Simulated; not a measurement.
TaSiH3ClF4: molecular dynamics (part 1 of 5)

System: TaSiH3ClF4, multiplicity 2.
Method: UKS PBE/def2-SVP.

It belongs to a series of runs on one base structure; here: dynamics from the highest image of the converged band. Figures and captions count atoms from 1; the log counts them from 0 in places.

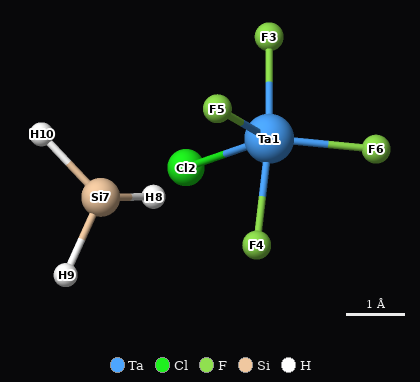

The starting structure (ball-and-stick view, seen at a tilt; atoms are numbered from 1 in the order of the input). Sticks mark near contacts. Bond lengths as drawn: Cl–Ta 2.50 Å, F–Ta 1.88 to 1.90 Å and H–Si 1.50 Å.

**Input**
```yaml
crystal:
  periodic: [false, false, false]
  atoms:
    - { symbol: Ta, position_ang: [0.021533, -0.002344, 0.000483] }
    - { symbol: Cl, position_ang: [2.520373, -0.004856, 0.00324] }
    - { symbol: F, position_ang: [0.21329, -0.005758, 1.886205] }
    - { symbol: F, position_ang: [0.215748, -0.005824, -1.884986] }
    - { symbol: F, position_ang: [-0.800347, 1.684266, 0.000507] }
    - { symbol: F, position_ang: [-0.821503, -1.678523, 0.000548] }
    - { symbol: Si, position_ang: [5.061183, 0.004948, -0.003212] }
    - { symbol: H, position_ang: [5.471695, -1.380454, 0.395815] }
    - { symbol: H, position_ang: [5.489637, 0.350637, -1.397451] }
    - { symbol: H, position_ang: [5.480592, 1.037909, 0.998854] }
magnetization:
  spin_polarized: true
  initial_magnetization: 1
basis:
  gaussian: { orbitals: def2-SVP }
hamiltonian:
  xc: pbe
md:
  timestep: 0.5
  n_steps: 200
  ensemble: nve
  temperature: 100.0
  initial_velocities: maxwell_boltzmann
  seed: 5059
```

Machine: 4 threads of Arm Neoverse V2, 24 GiB of memory available, shared host.

Launched with:
```bash
dft run input.yaml --threads 4 --pin off --max-ram 5120MiB --backend cpu --events-out ev --progress --plain --runs-dir out
```

**Output**
```
Engine: dft, aarch64-unknown-linux-gnu
Functional definition: PBE
  parameter kappa = 0.804
  parameter beta = 0.06672455060314922
  exchange = pbe_x(kappa = kappa, mu = beta*pi^2/3)
  correlation = pbe_c(beta = beta)
1461 factors; their error is unknown
mean field evaluation 1: about -32833.7072 eV, gradient 4.9e1 eV
mean field evaluation 2: about -32713.3378 eV, gradient 1.9e2 eV
mean field evaluation 4: about -32840.3860 eV, gradient 1.7e1 eV
mean field evaluation 8: about -32842.1535 eV, gradient 1.6e-1 eV
mean field evaluation 16: about -32842.0518 eV, gradient 1.9e-3 eV
mean field -32842.05179279 eV, -1206.9231422430 hartree, gradient 3.3e-5 eV, S^2 0.754298; 2 other end points of the search recorded, 0 dependent functions left out
the calculation of the forces begins
reference -32842.05186250 eV, -1206.9231448044 hartree; 42, 41 occupied and 97, 98 virtual orbitals, 1461 factors
md step     0: t =     0.00 fs  T =   100.0 K  F+E_penalty+E_count = -32842.05179279 eV  E_kin = 0.103408 eV  conserved = -32841.94838480 eV  (65 SCF iters)
these checks for a lower state are left out or cut short: starts, cluster_reference, orbital_swaps, neighbouring_geometries, increment
1461 factors; their error is unknown
mean field evaluation 32: about -32842.1533 eV, gradient 2.1e-3 eV
mean field -32842.05140100 eV, -1206.9231278449 hartree, gradient 2.4e-5 eV, S^2 0.754294; 0 other end points of the search recorded, 0 dependent functions left out
the calculation of the forces begins
reference -32842.05147071 eV, -1206.9231304066 hartree; 42, 41 occupied and 97, 98 virtual orbitals, 1461 factors
md step     1: t =     0.50 fs  T =    99.6 K  F+E_penalty+E_count = -32842.05140100 eV  E_kin = 0.103018 eV  conserved = -32841.94838344 eV  (36 SCF iters)
[... from here on the SCF iterations and repeated set-up lines of each step are left out, up to the last step ...]
md step     2: t =     1.00 fs  T =    98.4 K  F+E_penalty+E_count = -32842.05015903 eV  E_kin = 0.101781 eV  conserved = -32841.94837844 eV  (36 SCF iters)
md step     3: t =     1.50 fs  T =    96.5 K  F+E_penalty+E_count = -32842.04814876 eV  E_kin = 0.099778 eV  conserved = -32841.94837045 eV  (36 SCF iters)
md step     4: t =     2.00 fs  T =    93.9 K  F+E_penalty+E_count = -32842.04549927 eV  E_kin = 0.097138 eV  conserved = -32841.94836119 eV  (35 SCF iters)
md step     5: t =     2.50 fs  T =    90.9 K  F+E_penalty+E_count = -32842.04236723 eV  E_kin = 0.094016 eV  conserved = -32841.94835144 eV  (36 SCF iters)
md step     6: t =     3.00 fs  T =    87.6 K  F+E_penalty+E_count = -32842.03891707 eV  E_kin = 0.090575 eV  conserved = -32841.94834195 eV  (36 SCF iters)
md step     7: t =     3.50 fs  T =    84.1 K  F+E_penalty+E_count = -32842.03530179 eV  E_kin = 0.086968 eV  conserved = -32841.94833429 eV  (37 SCF iters)
md step     8: t =     4.00 fs  T =    80.6 K  F+E_penalty+E_count = -32842.03164489 eV  E_kin = 0.083316 eV  conserved = -32841.94832908 eV  (35 SCF iters)
md step     9: t =     4.50 fs  T =    77.1 K  F+E_penalty+E_count = -32842.02803088 eV  E_kin = 0.079704 eV  conserved = -32841.94832646 eV  (36 SCF iters)
md step    10: t =     5.00 fs  T =    73.7 K  F+E_penalty+E_count = -32842.02450292 eV  E_kin = 0.076177 eV  conserved = -32841.94832610 eV  (36 SCF iters)
md step    11: t =     5.50 fs  T =    70.3 K  F+E_penalty+E_count = -32842.02106792 eV  E_kin = 0.072741 eV  conserved = -32841.94832721 eV  (36 SCF iters)
md step    12: t =     6.00 fs  T =    67.1 K  F+E_penalty+E_count = -32842.01770823 eV  E_kin = 0.069379 eV  conserved = -32841.94832897 eV  (36 SCF iters)
md step    13: t =     6.50 fs  T =    63.9 K  F+E_penalty+E_count = -32842.01439595 eV  E_kin = 0.066066 eV  conserved = -32841.94832975 eV  (36 SCF iters)
md step    14: t =     7.00 fs  T =    60.7 K  F+E_penalty+E_count = -32842.01111158 eV  E_kin = 0.062782 eV  conserved = -32841.94832969 eV  (36 SCF iters)
md step    15: t =     7.50 fs  T =    57.6 K  F+E_penalty+E_count = -32842.00785486 eV  E_kin = 0.059528 eV  conserved = -32841.94832711 eV  (36 SCF iters)
md step    16: t =     8.00 fs  T =    54.5 K  F+E_penalty+E_count = -32842.00465939 eV  E_kin = 0.056337 eV  conserved = -32841.94832281 eV  (36 SCF iters)
md step    17: t =     8.50 fs  T =    51.5 K  F+E_penalty+E_count = -32842.00159369 eV  E_kin = 0.053277 eV  conserved = -32841.94831683 eV  (36 SCF iters)
md step    18: t =     9.00 fs  T =    48.8 K  F+E_penalty+E_count = -32841.99875946 eV  E_kin = 0.050451 eV  conserved = -32841.94830875 eV  (36 SCF iters)
md step    19: t =     9.50 fs  T =    46.4 K  F+E_penalty+E_count = -32841.99628508 eV  E_kin = 0.047985 eV  conserved = -32841.94829997 eV  (36 SCF iters)
md step    20: t =    10.00 fs  T =    44.5 K  F+E_penalty+E_count = -32841.99430948 eV  E_kin = 0.046018 eV  conserved = -32841.94829161 eV  (36 SCF iters)
md step    21: t =    10.50 fs  T =    43.2 K  F+E_penalty+E_count = -32841.99296495 eV  E_kin = 0.044680 eV  conserved = -32841.94828483 eV  (36 SCF iters)
md step    22: t =    11.00 fs  T =    42.6 K  F+E_penalty+E_count = -32841.99235865 eV  E_kin = 0.044078 eV  conserved = -32841.94828067 eV  (36 SCF iters)
md step    23: t =    11.50 fs  T =    42.8 K  F+E_penalty+E_count = -32841.99255616 eV  E_kin = 0.044276 eV  conserved = -32841.94827987 eV  (36 SCF iters)
md step    24: t =    12.00 fs  T =    43.8 K  F+E_penalty+E_count = -32841.99356977 eV  E_kin = 0.045287 eV  conserved = -32841.94828275 eV  (36 SCF iters)
md step    25: t =    12.50 fs  T =    45.5 K  F+E_penalty+E_count = -32841.99535370 eV  E_kin = 0.047065 eV  conserved = -32841.94828909 eV  (36 SCF iters)
md step    26: t =    13.00 fs  T =    47.9 K  F+E_penalty+E_count = -32841.99780725 eV  E_kin = 0.049509 eV  conserved = -32841.94829816 eV  (36 SCF iters)
md step    27: t =    13.50 fs  T =    50.7 K  F+E_penalty+E_count = -32842.00078584 eV  E_kin = 0.052477 eV  conserved = -32841.94830895 eV  (36 SCF iters)
md step    28: t =    14.00 fs  T =    54.0 K  F+E_penalty+E_count = -32842.00411782 eV  E_kin = 0.055798 eV  conserved = -32841.94832020 eV  (36 SCF iters)
md step    29: t =    14.50 fs  T =    57.3 K  F+E_penalty+E_count = -32842.00762436 eV  E_kin = 0.059294 eV  conserved = -32841.94833005 eV  (36 SCF iters)
md step    30: t =    15.00 fs  T =    60.7 K  F+E_penalty+E_count = -32842.01114224 eV  E_kin = 0.062804 eV  conserved = -32841.94833843 eV  (36 SCF iters)
md step    31: t =    15.50 fs  T =    64.0 K  F+E_penalty+E_count = -32842.01453820 eV  E_kin = 0.066194 eV  conserved = -32841.94834409 eV  (36 SCF iters)
md step    32: t =    16.00 fs  T =    67.1 K  F+E_penalty+E_count = -32842.01772254 eV  E_kin = 0.069376 eV  conserved = -32841.94834677 eV  (36 SCF iters)
md step    33: t =    16.50 fs  T =    69.9 K  F+E_penalty+E_count = -32842.02065287 eV  E_kin = 0.072306 eV  conserved = -32841.94834719 eV  (36 SCF iters)
md step    34: t =    17.00 fs  T =    72.5 K  F+E_penalty+E_count = -32842.02332817 eV  E_kin = 0.074983 eV  conserved = -32841.94834519 eV  (36 SCF iters)
md step    35: t =    17.50 fs  T =    74.9 K  F+E_penalty+E_count = -32842.02578010 eV  E_kin = 0.077438 eV  conserved = -32841.94834222 eV  (63 SCF iters)
md step    36: t =    18.00 fs  T =    77.1 K  F+E_penalty+E_count = -32842.02805503 eV  E_kin = 0.079716 eV  conserved = -32841.94833943 eV  (36 SCF iters)
md step    37: t =    18.50 fs  T =    79.2 K  F+E_penalty+E_count = -32842.03019713 eV  E_kin = 0.081859 eV  conserved = -32841.94833838 eV  (36 SCF iters)
md step    38: t =    19.00 fs  T =    81.1 K  F+E_penalty+E_count = -32842.03222996 eV  E_kin = 0.083891 eV  conserved = -32841.94833873 eV  (36 SCF iters)
md step    39: t =    19.50 fs  T =    83.0 K  F+E_penalty+E_count = -32842.03414803 eV  E_kin = 0.085807 eV  conserved = -32841.94834134 eV  (36 SCF iters)
md step    40: t =    20.00 fs  T =    84.7 K  F+E_penalty+E_count = -32842.03590962 eV  E_kin = 0.087564 eV  conserved = -32841.94834601 eV  (36 SCF iters)
md step    41: t =    20.50 fs  T =    86.2 K  F+E_penalty+E_count = -32842.03744015 eV  E_kin = 0.089088 eV  conserved = -32841.94835219 eV  (36 SCF iters)
md step    42: t =    21.00 fs  T =    87.3 K  F+E_penalty+E_count = -32842.03864151 eV  E_kin = 0.090283 eV  conserved = -32841.94835891 eV  (36 SCF iters)
md step    43: t =    21.50 fs  T =    88.0 K  F+E_penalty+E_count = -32842.03940705 eV  E_kin = 0.091042 eV  conserved = -32841.94836501 eV  (36 SCF iters)
md step    44: t =    22.00 fs  T =    88.3 K  F+E_penalty+E_count = -32842.03963814 eV  E_kin = 0.091270 eV  conserved = -32841.94836845 eV  (36 SCF iters)
md step    45: t =    22.50 fs  T =    87.9 K  F+E_penalty+E_count = -32842.03926544 eV  E_kin = 0.090895 eV  conserved = -32841.94837039 eV  (36 SCF iters)
md step    46: t =    23.00 fs  T =    86.9 K  F+E_penalty+E_count = -32842.03825713 eV  E_kin = 0.089888 eV  conserved = -32841.94836921 eV  (36 SCF iters)
md step    47: t =    23.50 fs  T =    85.4 K  F+E_penalty+E_count = -32842.03663187 eV  E_kin = 0.088267 eV  conserved = -32841.94836475 eV  (36 SCF iters)
md step    48: t =    24.00 fs  T =    83.3 K  F+E_penalty+E_count = -32842.03446007 eV  E_kin = 0.086103 eV  conserved = -32841.94835738 eV  (36 SCF iters)
md step    49: t =    24.50 fs  T =    80.8 K  F+E_penalty+E_count = -32842.03185903 eV  E_kin = 0.083511 eV  conserved = -32841.94834836 eV  (36 SCF iters)
md step    50: t =    25.00 fs  T =    78.0 K  F+E_penalty+E_count = -32842.02897872 eV  E_kin = 0.080641 eV  conserved = -32841.94833773 eV  (36 SCF iters)
md step    51: t =    25.50 fs  T =    75.1 K  F+E_penalty+E_count = -32842.02598750 eV  E_kin = 0.077660 eV  conserved = -32841.94832736 eV  (36 SCF iters)
md step    52: t =    26.00 fs  T =    72.3 K  F+E_penalty+E_count = -32842.02304936 eV  E_kin = 0.074731 eV  conserved = -32841.94831846 eV  (36 SCF iters)
md step    53: t =    26.50 fs  T =    69.6 K  F+E_penalty+E_count = -32842.02030447 eV  E_kin = 0.071992 eV  conserved = -32841.94831214 eV  (38 SCF iters)
md step    54: t =    27.00 fs  T =    67.3 K  F+E_penalty+E_count = -32842.01785227 eV  E_kin = 0.069543 eV  conserved = -32841.94830902 eV  (37 SCF iters)
md step    55: t =    27.50 fs  T =    65.2 K  F+E_penalty+E_count = -32842.01574128 eV  E_kin = 0.067432 eV  conserved = -32841.94830927 eV  (37 SCF iters)
md step    56: t =    28.00 fs  T =    63.5 K  F+E_penalty+E_count = -32842.01396662 eV  E_kin = 0.065655 eV  conserved = -32841.94831187 eV  (38 SCF iters)
md step    57: t =    28.50 fs  T =    62.0 K  F+E_penalty+E_count = -32842.01247919 eV  E_kin = 0.064162 eV  conserved = -32841.94831702 eV  (38 SCF iters)
md step    58: t =    29.00 fs  T =    60.8 K  F+E_penalty+E_count = -32842.01119731 eV  E_kin = 0.062874 eV  conserved = -32841.94832294 eV  (38 SCF iters)
md step    59: t =    29.50 fs  T =    59.7 K  F+E_penalty+E_count = -32842.01002865 eV  E_kin = 0.061701 eV  conserved = -32841.94832815 eV  (38 SCF iters)
md step    60: t =    30.00 fs  T =    58.6 K  F+E_penalty+E_count = -32842.00889157 eV  E_kin = 0.060560 eV  conserved = -32841.94833150 eV  (38 SCF iters)
md step    61: t =    30.50 fs  T =    57.4 K  F+E_penalty+E_count = -32842.00773390 eV  E_kin = 0.059402 eV  conserved = -32841.94833219 eV  (38 SCF iters)
md step    62: t =    31.00 fs  T =    56.3 K  F+E_penalty+E_count = -32842.00654590 eV  E_kin = 0.058216 eV  conserved = -32841.94833008 eV  (38 SCF iters)
md step    63: t =    31.50 fs  T =    55.2 K  F+E_penalty+E_count = -32842.00536386 eV  E_kin = 0.057039 eV  conserved = -32841.94832524 eV  (38 SCF iters)
md step    64: t =    32.00 fs  T =    54.1 K  F+E_penalty+E_count = -32842.00426560 eV  E_kin = 0.055947 eV  conserved = -32841.94831866 eV  (38 SCF iters)
md step    65: t =    32.50 fs  T =    53.2 K  F+E_penalty+E_count = -32842.00335608 eV  E_kin = 0.055044 eV  conserved = -32841.94831159 eV  (38 SCF iters)
md step    66: t =    33.00 fs  T =    52.6 K  F+E_penalty+E_count = -32842.00274795 eV  E_kin = 0.054443 eV  conserved = -32841.94830532 eV  (38 SCF iters)
md step    67: t =    33.50 fs  T =    52.5 K  F+E_penalty+E_count = -32842.00254098 eV  E_kin = 0.054239 eV  conserved = -32841.94830182 eV  (37 SCF iters)
md step    68: t =    34.00 fs  T =    52.7 K  F+E_penalty+E_count = -32842.00280009 eV  E_kin = 0.054500 eV  conserved = -32841.94830056 eV  (38 SCF iters)
md step    69: t =    34.50 fs  T =    53.4 K  F+E_penalty+E_count = -32842.00354627 eV  E_kin = 0.055244 eV  conserved = -32841.94830253 eV  (38 SCF iters)
md step    70: t =    35.00 fs  T =    54.6 K  F+E_penalty+E_count = -32842.00474898 eV  E_kin = 0.056442 eV  conserved = -32841.94830742 eV  (59 SCF iters)
md step    71: t =    35.50 fs  T =    56.1 K  F+E_penalty+E_count = -32842.00633059 eV  E_kin = 0.058017 eV  conserved = -32841.94831392 eV  (38 SCF iters)
md step    72: t =    36.00 fs  T =    57.9 K  F+E_penalty+E_count = -32842.00818059 eV  E_kin = 0.059859 eV  conserved = -32841.94832199 eV  (38 SCF iters)
md step    73: t =    36.50 fs  T =    59.8 K  F+E_penalty+E_count = -32842.01016993 eV  E_kin = 0.061840 eV  conserved = -32841.94832985 eV  (37 SCF iters)
md step    74: t =    37.00 fs  T =    61.7 K  F+E_penalty+E_count = -32842.01217308 eV  E_kin = 0.063837 eV  conserved = -32841.94833631 eV  (38 SCF iters)
md step    75: t =    37.50 fs  T =    63.6 K  F+E_penalty+E_count = -32842.01408624 eV  E_kin = 0.065746 eV  conserved = -32841.94834045 eV  (37 SCF iters)
md step    76: t =    38.00 fs  T =    65.3 K  F+E_penalty+E_count = -32842.01584198 eV  E_kin = 0.067500 eV  conserved = -32841.94834157 eV  (38 SCF iters)
md step    77: t =    38.50 fs  T =    66.8 K  F+E_penalty+E_count = -32842.01741846 eV  E_kin = 0.069079 eV  conserved = -32841.94833991 eV  (37 SCF iters)
md step    78: t =    39.00 fs  T =    68.2 K  F+E_penalty+E_count = -32842.01883992 eV  E_kin = 0.070504 eV  conserved = -32841.94833568 eV  (38 SCF iters)
md step    79: t =    39.50 fs  T =    69.5 K  F+E_penalty+E_count = -32842.02017204 eV  E_kin = 0.071842 eV  conserved = -32841.94833022 eV  (38 SCF iters)
md step    80: t =    40.00 fs  T =    70.8 K  F+E_penalty+E_count = -32842.02150734 eV  E_kin = 0.073184 eV  conserved = -32841.94832345 eV  (38 SCF iters)
md step    81: t =    40.50 fs  T =    72.2 K  F+E_penalty+E_count = -32842.02295209 eV  E_kin = 0.074635 eV  conserved = -32841.94831708 eV  (38 SCF iters)
md step    82: t =    41.00 fs  T =    73.8 K  F+E_penalty+E_count = -32842.02460559 eV  E_kin = 0.076293 eV  conserved = -32841.94831222 eV  (38 SCF iters)
md step    83: t =    41.50 fs  T =    75.7 K  F+E_penalty+E_count = -32842.02654346 eV  E_kin = 0.078234 eV  conserved = -32841.94830972 eV  (38 SCF iters)
md step    84: t =    42.00 fs  T =    77.8 K  F+E_penalty+E_count = -32842.02880436 eV  E_kin = 0.080494 eV  conserved = -32841.94831019 eV  (38 SCF iters)
md step    85: t =    42.50 fs  T =    80.3 K  F+E_penalty+E_count = -32842.03138227 eV  E_kin = 0.083069 eV  conserved = -32841.94831330 eV  (37 SCF iters)
md step    86: t =    43.00 fs  T =    83.1 K  F+E_penalty+E_count = -32842.03422789 eV  E_kin = 0.085909 eV  conserved = -32841.94831870 eV  (38 SCF iters)
md step    87: t =    43.50 fs  T =    86.0 K  F+E_penalty+E_count = -32842.03725554 eV  E_kin = 0.088931 eV  conserved = -32841.94832492 eV  (38 SCF iters)
md step    88: t =    44.00 fs  T =    89.0 K  F+E_penalty+E_count = -32842.04035999 eV  E_kin = 0.092028 eV  conserved = -32841.94833189 eV  (38 SCF iters)
md step    89: t =    44.50 fs  T =    92.0 K  F+E_penalty+E_count = -32842.04343142 eV  E_kin = 0.095094 eV  conserved = -32841.94833788 eV  (38 SCF iters)
md step    90: t =    45.00 fs  T =    94.8 K  F+E_penalty+E_count = -32842.04637618 eV  E_kin = 0.098034 eV  conserved = -32841.94834183 eV  (38 SCF iters)
md step    91: t =    45.50 fs  T =    97.5 K  F+E_penalty+E_count = -32842.04913233 eV  E_kin = 0.100789 eV  conserved = -32841.94834324 eV  (38 SCF iters)
md step    92: t =    46.00 fs  T =    99.9 K  F+E_penalty+E_count = -32842.05167904 eV  E_kin = 0.103337 eV  conserved = -32841.94834190 eV  (37 SCF iters)
md step    93: t =    46.50 fs  T =   102.2 K  F+E_penalty+E_count = -32842.05403908 eV  E_kin = 0.105701 eV  conserved = -32841.94833830 eV  (37 SCF iters)
md step    94: t =    47.00 fs  T =   104.4 K  F+E_penalty+E_count = -32842.05627236 eV  E_kin = 0.107939 eV  conserved = -32841.94833306 eV  (38 SCF iters)
md step    95: t =    47.50 fs  T =   106.5 K  F+E_penalty+E_count = -32842.05846341 eV  E_kin = 0.110136 eV  conserved = -32841.94832746 eV  (38 SCF iters)
md step    96: t =    48.00 fs  T =   108.7 K  F+E_penalty+E_count = -32842.06070386 eV  E_kin = 0.112381 eV  conserved = -32841.94832307 eV  (37 SCF iters)
md step    97: t =    48.50 fs  T =   111.0 K  F+E_penalty+E_count = -32842.06307211 eV  E_kin = 0.114752 eV  conserved = -32841.94831997 eV  (38 SCF iters)
md step    98: t =    49.00 fs  T =   113.4 K  F+E_penalty+E_count = -32842.06561989 eV  E_kin = 0.117301 eV  conserved = -32841.94831928 eV  (38 SCF iters)
md step    99: t =    49.50 fs  T =   116.1 K  F+E_penalty+E_count = -32842.06835966 eV  E_kin = 0.120038 eV  conserved = -32841.94832132 eV  (38 SCF iters)
md step   100: t =    50.00 fs  T =   118.9 K  F+E_penalty+E_count = -32842.07126122 eV  E_kin = 0.122935 eV  conserved = -32841.94832578 eV  (38 SCF iters)
md step   101: t =    50.50 fs  T =   121.8 K  F+E_penalty+E_count = -32842.07425597 eV  E_kin = 0.125924 eV  conserved = -32841.94833196 eV  (38 SCF iters)
md step   102: t =    51.00 fs  T =   124.7 K  F+E_penalty+E_count = -32842.07724764 eV  E_kin = 0.128909 eV  conserved = -32841.94833895 eV  (49 SCF iters)
md step   103: t =    51.50 fs  T =   127.4 K  F+E_penalty+E_count = -32842.08012727 eV  E_kin = 0.131782 eV  conserved = -32841.94834557 eV  (37 SCF iters)
md step   104: t =    52.00 fs  T =   130.0 K  F+E_penalty+E_count = -32842.08279014 eV  E_kin = 0.134440 eV  conserved = -32841.94835036 eV  (38 SCF iters)
md step   105: t =    52.50 fs  T =   132.3 K  F+E_penalty+E_count = -32842.08515371 eV  E_kin = 0.136800 eV  conserved = -32841.94835356 eV  (38 SCF iters)
md step   106: t =    53.00 fs  T =   134.2 K  F+E_penalty+E_count = -32842.08716746 eV  E_kin = 0.138813 eV  conserved = -32841.94835414 eV  (38 SCF iters)
md step   107: t =    53.50 fs  T =   135.8 K  F+E_penalty+E_count = -32842.08882350 eV  E_kin = 0.140471 eV  conserved = -32841.94835251 eV  (38 SCF iters)
md step   108: t =    54.00 fs  T =   137.1 K  F+E_penalty+E_count = -32842.09015587 eV  E_kin = 0.141808 eV  conserved = -32841.94834785 eV  (38 SCF iters)
md step   109: t =    54.50 fs  T =   138.2 K  F+E_penalty+E_count = -32842.09123987 eV  E_kin = 0.142899 eV  conserved = -32841.94834129 eV  (38 SCF iters)
md step   110: t =    55.00 fs  T =   139.1 K  F+E_penalty+E_count = -32842.09218054 eV  E_kin = 0.143847 eV  conserved = -32841.94833373 eV  (38 SCF iters)
md step   111: t =    55.50 fs  T =   140.0 K  F+E_penalty+E_count = -32842.09309967 eV  E_kin = 0.144773 eV  conserved = -32841.94832619 eV  (38 SCF iters)
md step   112: t =    56.00 fs  T =   141.0 K  F+E_penalty+E_count = -32842.09412000 eV  E_kin = 0.145801 eV  conserved = -32841.94831941 eV  (38 SCF iters)
```

Time and hardware: the PBE/def2-SVP dynamics run behind this (10 atoms in its input) took 11 min on 4 threads of Arm Neoverse V2. The machine was shared, and the program was a development build.
